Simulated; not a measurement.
# W(100) with 4 thermally displaced layers, 2x2: scattering by thermal displacements, part 3 of 3

Aim: the resistivity of W at 80 K from frozen thermal displacements between perfect leads. The measured value for the pure metal at this temperature is 0.606 µΩ cm (CRC Handbook of Chemistry and Physics, 84th ed., 2003, Electrical Resistivity of Pure Metals).

unnamed code; plane-wave DFT, PBE, PAW files; ballistic transport by layer matching (Landauer), zero bias; PAW set soft_1.

So far, open channels per spin nearest the Fermi level: step 2 (with 4 displaced layers) 5.66.

## Step 4: With 12 displaced layers

System of this step: W(100) with 12 thermally displaced layers, 2x2. The cell holds 88 atoms: 88 W. Cell: a = 6.330 Å, b = 6.330 Å, c = 34.813 Å, α = 90.0°, β = 90.0°, γ = 90.0°. It derives from W. Regions: lead, 40 atoms (40 W); scattering region, 48 atoms (48 W). The structure is stacked along c, and the current runs across the ab planes.

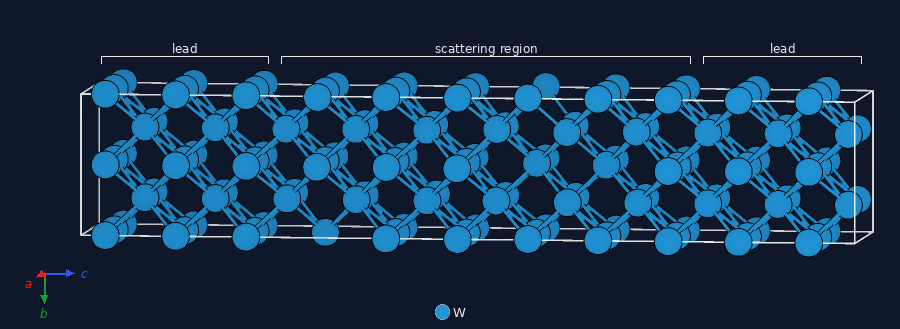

The cell of this step (tungsten blue). Some periodic images of atoms are drawn too.

The input, input.yaml:

```yaml
crystal:
  lattice:
    - [6.3296, 0.0, 0.0]
    - [0.0, 6.3296, 0.0]
    - [0.0, 0.0, 34.8128]
  atoms:
    - { symbol: W, position: [0.0, 0.0, 0.0227272727] }
    - { symbol: W, position: [0.0, 0.5, 0.0227272727] }
    - { symbol: W, position: [0.5, 0.0, 0.0227272727] }
    - { symbol: W, position: [0.5, 0.5, 0.0227272727] }
    - { symbol: W, position: [0.25, 0.25, 0.0681818182] }
    - { symbol: W, position: [0.25, 0.75, 0.0681818182] }
    - { symbol: W, position: [0.75, 0.25, 0.0681818182] }
    - { symbol: W, position: [0.75, 0.75, 0.0681818182] }
    - { symbol: W, position: [0.0, 0.0, 0.1136363636] }
    - { symbol: W, position: [0.0, 0.5, 0.1136363636] }
    - { symbol: W, position: [0.5, 0.0, 0.1136363636] }
    - { symbol: W, position: [0.5, 0.5, 0.1136363636] }
    - { symbol: W, position: [0.25, 0.25, 0.1590909091] }
    - { symbol: W, position: [0.25, 0.75, 0.1590909091] }
    - { symbol: W, position: [0.75, 0.25, 0.1590909091] }
    - { symbol: W, position: [0.75, 0.75, 0.1590909091] }
    - { symbol: W, position: [0.0, 0.0, 0.2045454545] }
    - { symbol: W, position: [0.0, 0.5, 0.2045454545] }
    - { symbol: W, position: [0.5, 0.0, 0.2045454545] }
    - { symbol: W, position: [0.5, 0.5, 0.2045454545] }
    - { symbol: W, position: [0.2478433997, 0.2496353333, 0.2501802183] }
    - { symbol: W, position: [0.2486649729, 0.7424218399, 0.249948227] }
    - { symbol: W, position: [0.7508877276, 0.2542721853, 0.2504138979] }
    - { symbol: W, position: [0.7474647558, 0.7471487532, 0.2514401003] }
    - { symbol: W, position: [0.0029807011, 0.0072147777, 0.2969797705] }
    - { symbol: W, position: [0.9967772396, 0.5015177307, 0.2957827098] }
    - { symbol: W, position: [0.5022045375, 0.0021347707, 0.2955992681] }
    - { symbol: W, position: [0.5006859651, 0.4940810488, 0.295336076] }
    - { symbol: W, position: [0.2470548255, 0.2504967086, 0.3405742086] }
    - { symbol: W, position: [0.2524366019, 0.7532266685, 0.3411301933] }
    - { symbol: W, position: [0.7512455134, 0.2503661544, 0.3405883535] }
    - { symbol: W, position: [0.7493519634, 0.7480474509, 0.3411869886] }
    - { symbol: W, position: [5.55984e-05, 0.0022899397, 0.3854119855] }
    - { symbol: W, position: [0.0034973181, 0.4969954329, 0.3858377031] }
    - { symbol: W, position: [0.4992221927, 0.9977806016, 0.3865721562] }
    - { symbol: W, position: [0.4977381341, 0.495786898, 0.385757826] }
    - { symbol: W, position: [0.2551684297, 0.2501743513, 0.4309819325] }
    - { symbol: W, position: [0.250033002, 0.7438705016, 0.4330999676] }
    - { symbol: W, position: [0.7439944677, 0.2518859994, 0.4322075564] }
    - { symbol: W, position: [0.7442878366, 0.7511829099, 0.4325324112] }
    - { symbol: W, position: [0.001841967, 0.001028248, 0.4779525224] }
    - { symbol: W, position: [0.0006338677, 0.5013253144, 0.4771819695] }
    - { symbol: W, position: [0.5024889367, 0.9962915094, 0.4778398316] }
    - { symbol: W, position: [0.4980094141, 0.4957034779, 0.4775343386] }
    - { symbol: W, position: [0.2566692325, 0.2537884371, 0.522357936] }
    - { symbol: W, position: [0.2527499377, 0.7482106877, 0.5226384432] }
    - { symbol: W, position: [0.7503526887, 0.240871546, 0.5228645177] }
    - { symbol: W, position: [0.7459439555, 0.7472526665, 0.5216712334] }
    - { symbol: W, position: [0.9940256675, 0.9962841023, 0.5687731563] }
    - { symbol: W, position: [0.0065632066, 0.499900707, 0.5689638188] }
    - { symbol: W, position: [0.4989600741, 0.9924679705, 0.5682891967] }
    - { symbol: W, position: [0.5017555877, 0.4983115071, 0.5683982878] }
    - { symbol: W, position: [0.2522555292, 0.2465986905, 0.612578574] }
    - { symbol: W, position: [0.2491283909, 0.7491685477, 0.6133837669] }
    - { symbol: W, position: [0.7538891618, 0.2567977879, 0.6133379382] }
    - { symbol: W, position: [0.7527531957, 0.7537067059, 0.6141471654] }
    - { symbol: W, position: [0.0041264696, 0.9984666115, 0.659620799] }
    - { symbol: W, position: [0.0079752482, 0.5031659617, 0.6586469072] }
    - { symbol: W, position: [0.5023940238, 0.0049730234, 0.6593551973] }
    - { symbol: W, position: [0.4977805382, 0.5060788147, 0.6581957573] }
    - { symbol: W, position: [0.2519831936, 0.2499362779, 0.7036904856] }
    - { symbol: W, position: [0.2548039025, 0.7513704691, 0.7037097296] }
    - { symbol: W, position: [0.7523704499, 0.2482997524, 0.7031825729] }
    - { symbol: W, position: [0.7472861258, 0.7510382351, 0.7050007799] }
    - { symbol: W, position: [0.0006522267, 0.0001779231, 0.7503366326] }
    - { symbol: W, position: [0.9991688803, 0.5046364973, 0.7501064653] }
    - { symbol: W, position: [0.5011578751, 0.0021304246, 0.7492427976] }
    - { symbol: W, position: [0.4972060702, 0.5060216876, 0.7502401665] }
    - { symbol: W, position: [0.25, 0.25, 0.7954545455] }
    - { symbol: W, position: [0.25, 0.75, 0.7954545455] }
    - { symbol: W, position: [0.75, 0.25, 0.7954545455] }
    - { symbol: W, position: [0.75, 0.75, 0.7954545455] }
    - { symbol: W, position: [0.0, 0.0, 0.8409090909] }
    - { symbol: W, position: [0.0, 0.5, 0.8409090909] }
    - { symbol: W, position: [0.5, 0.0, 0.8409090909] }
    - { symbol: W, position: [0.5, 0.5, 0.8409090909] }
    - { symbol: W, position: [0.25, 0.25, 0.8863636364] }
    - { symbol: W, position: [0.25, 0.75, 0.8863636364] }
    - { symbol: W, position: [0.75, 0.25, 0.8863636364] }
    - { symbol: W, position: [0.75, 0.75, 0.8863636364] }
    - { symbol: W, position: [0.0, 0.0, 0.9318181818] }
    - { symbol: W, position: [0.0, 0.5, 0.9318181818] }
    - { symbol: W, position: [0.5, 0.0, 0.9318181818] }
    - { symbol: W, position: [0.5, 0.5, 0.9318181818] }
    - { symbol: W, position: [0.25, 0.25, 0.9772727273] }
    - { symbol: W, position: [0.25, 0.75, 0.9772727273] }
    - { symbol: W, position: [0.75, 0.25, 0.9772727273] }
    - { symbol: W, position: [0.75, 0.75, 0.9772727273] }
kpoints:
  mp_grid: { grid: [4, 4, 1] }
hamiltonian:
  xc: pbe
  pseudopotentials: { kind: paw, paw: { folder: soft_1 } }
scf:
  occupations: { method: fermi_dirac, width: 0.1 }
output:
  transmission: { leads: [[0, 4]], kmesh: [8, 8], e_range: [-0.05, 0.05], de: 0.05 }
  write_potential: true
  write_density: true
  volumetric_format: npy
```

On the command line:

```bash
$ dft run input.yaml --threads 4 --pin off --max-ram 15360MiB --backend cpu --events-out ev --progress --plain --runs-dir out
```

Numbers of over 12 decimals in the logs are rounded to 6 here.

Output:

```text
[...]
Crystal: 88 atoms, lattice volume = 1394.734 Å³
Basis set: ecut = 420 eV, 27305 PW (Γ)
Bands: 740, of which v1, the nominal top of the filled ones, is band 616 counted from 1 (615 counted from 0)
Symmetry: 1 space group operations
[...]
k-points: 10 of 16 (time reversal used)
[...]
SCF iter   1: F=—  HF=-913977.286116 eV  |F-HF|=—  |Δ(HF+E_count)|=         —  Δρ=6.29e-2  dr2=4.78e1  ethr=3.10e-3  ⟨swp⟩=5.5  Hψ=26933  notcnv=0
[...]
SCF iter   8: F=-913960.539561 eV  HF=-913960.539561 eV  |F-HF|=7.68e-9  |Δ(HF+E_count)|=   1.11e-8  Δρ=4.76e-7  dr2=9.04e-9  ethr=8.12e-12  ⟨swp⟩=6.0  Hψ=14298  notcnv=0
SCF 1 converged in 8 iterations: F = -913960.539561 eV  dr2 = 9.04e-9
[...]
transmission: 184 of 1836 steps passed
transmission: 368 of 1836 steps passed
[...]
transmission: 1836 of 1836 steps passed
SCF converged after 8 iterations
Free energy (F): -913960.539561 eV
[...]
Internal energy: -913959.056733 eV  (E = F + TS)
E sigma→0 (E₀):  -913959.798147 eV
Entropy (-TS):   -1.482827 eV (-16.850 meV/atom)
Fermi energy:    22.430425 eV
[...]
--- Band table (eV; the first three rows and the last of 10) ---
  k-point 0: bands = [... 612 lower, 22.2234, 22.2331, 22.2380, 22.2444, 22.2492, 22.2882, 22.4415, 22.4889, ... 120 higher]
  k-point 1: bands = [... 612 lower, 22.3645, 22.3688, 22.3750, 22.3844, 22.3944, 22.4047, 22.4541, 22.4615, ... 120 higher]
  k-point 2: bands = [... 612 lower, 22.4437, 22.4548, 22.4796, 22.4906, 22.5172, 22.5250, 22.5434, 22.5493, ... 120 higher]
  k-point 9: bands = [... 612 lower, 21.7151, 21.7276, 21.7507, 21.7628, 22.5164, 22.5373, 22.5561, 22.5627, ... 120 higher]
--- Transmission ---
  basis      : 349 plane waves across, 54 finite elements along
  points     : 34, standing for a mesh of 8 x 8
[...]
channels       : 5.281250e0 a spin
[...]
slowest decay  : 0.0387 /Å at (0.5000, 0.5000)
  junction   : crystal 0 to crystal 0, 0.70 to 33.93 Å
    transmission   : 4.678848e0 a spin
[...]
```

The job ended after 22 min (4 threads of Arm Neoverse V2, shared host; peak memory 8.3 GiB).

This step gave:

```yaml
free_energy: -913960.5396 eV
energy_at_zero_smearing: -913959.7981 eV
transmission_per_spin_nearest_the_fermi_level: 4.679
open_channels_per_spin_nearest_the_fermi_level: 5.281
step_of_the_lead_s_potential: 3 meV
```

Per spin. Transmission, zone mean against energy, zero at the Fermi level:

```tsv
energy (eV)	transmission, zone mean
-0.0500	4.44
0.0000	4.68
0.0500	5.08
```

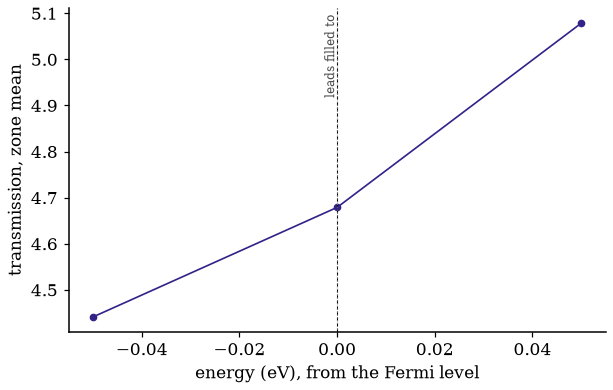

Transmission, zone mean, plotted against energy.

Over the solved energies the transmission per spin lies between 4.44 and 5.08, out of 5.20 channels of the lead on average (up to 5.66).

## Step 5: Resistance against length

This step: plane-wave DFT, PBE, PAW files; ballistic transport by layer matching (Landauer), zero bias; resistivity from the slope of the area resistance; PAW set soft_1.

Numbers from this step:

```
resistivity           : 5.872 µΩ cm
intercept             : -0.01145 fΩ m²
scatter about the fit : 0.003260 fΩ m²
```

Resistance, by row:

```tsv
run	length (Å)	T	channels N	RA (fΩ m²)
n4	6.33	5.356	5.49	0.02341
n8	12.66	4.795	5.115	0.06749
n12	18.99	4.733	5.198	0.09775
```

The area resistance by length of the displaced region:

```tsv
length of the displaced region (Å)	area resistance (fΩ m²)
6.33	0.0234
12.66	0.0675
18.99	0.0977
```

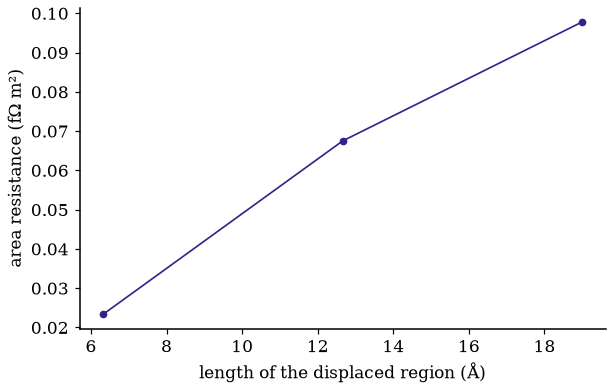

Area resistance, plotted against length of the displaced region.

The area resistance goes from 0.023 to 0.098 fΩ m² between 6.3 and 19.0 Å, a slope of 5.9 µΩ cm.

By hand from the end points: (0.09775 − 0.02341) fΩ m² / (18.99 − 6.33) Å = 5.9 µΩ cm, since 1 fΩ m² per Å is 1000 µΩ cm.

## Step 6: Outcome

```
resistivity from the slope  : 5.87 µΩ cm
area resistance over 6.33 Å : 0.0234 fΩ m²
area resistance over 12.7 Å : 0.0675 fΩ m²
area resistance over 19.0 Å : 0.0977 fΩ m²
```

In words: The slope gives 5.9 µΩ cm. The points scatter by 0.0033 fΩ m² about the line, with one random draw a length in a 2x2 cell, so the slope is a rough value. The mean square of the displacements drawn is 0.75, 0.94 and 0.81 of the nominal one at the three lengths; with each resistance scaled back by that, the slope is 7.1 µΩ cm, the value used below. The lead's own channel count moves between the runs (5.49, 5.11 and 5.20), which shifts RA and the slope too. Read with a model of isotropic scattering on a spherical Fermi surface and the lead's 1.1×10¹⁵ S/m², this slope means a mean free path near 117 Å; over these lengths the model's slope is 1.17 times its bulk resistivity, which would be 6.1 µΩ cm. This far under the Debye temperature the model doesn't describe a real metal: frozen displacements count zero-point motion as scattering and turn electrons through all angles, while in the metal the short-wave phonons freeze out. The measured value is 0.606 µΩ cm (CRC Handbook of Chemistry and Physics, 84th ed., 2003, Electrical Resistivity of Pure Metals); the scaled slope is 12 times that and the corrected value 10.0: clearly high. Spin-orbit coupling is left out, which matters for W.

[Logs are printed without paths, hosts, clocks, repeated set-up lines and the standing remarks that a program may print on its own settings, such as how far it seeks lower states.]

[Hosts, paths, dates, database ids (printed as entryN), source tags and the programs' standing remarks are cut or masked in the printed files.]
